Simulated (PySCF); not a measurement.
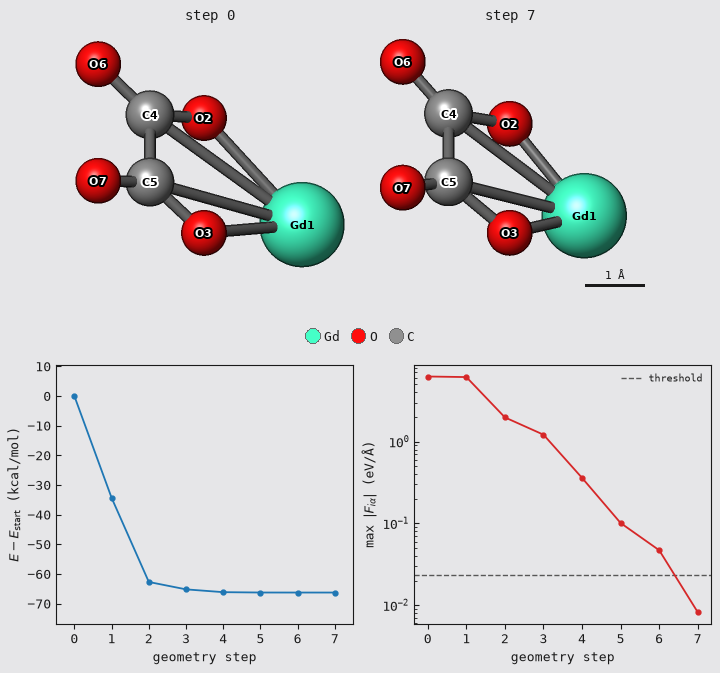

First and last geometry of a relaxation of GdC2O4 (charge +1), with the history of the run. The picture is a ball-and-stick view, seen from a free direction.

Theory: PySCF, RKS B3LYP, Gd lcecp-1-SVP with ECP53, O def2-SVP, C def2-SVP; non-relativistic Hamiltonian with scalar-relativistic core potentials; density fitting. (symmetry kept (C2v))

Did the run converge, and what did it change?

Answer. It converged. The largest move after the best rigid fit is that of Gd1, 0.38 Å. Largest moves by element: Gd 0.38 Å, O 0.14 Å, C 0.03 Å. Among the contacts that change: Gd1–O2 2.472 → 2.027 Å, Gd1–C4 3.327 → 2.994 Å, O2–C4 1.275 → 1.384 Å, C4–O6 1.239 → 1.179 Å. Among the angles between lasting bonds that change: O2–Gd1–O3 65.1° → 77.0°, O2–Gd1–C5 46.1° → 53.8°, C5–C4–O6 117.4° → 124.4°. The energy falls by 66.2 kcal/mol in 7 geometry steps. Largest force component: 6.3 eV/Å at the start, 0.0082 eV/Å at the end.

Time and hardware: the PySCF run behind this (7 atoms in its input) took 42 s of wall time on 2 threads of Arm Neoverse V1. The host was shared with other jobs.
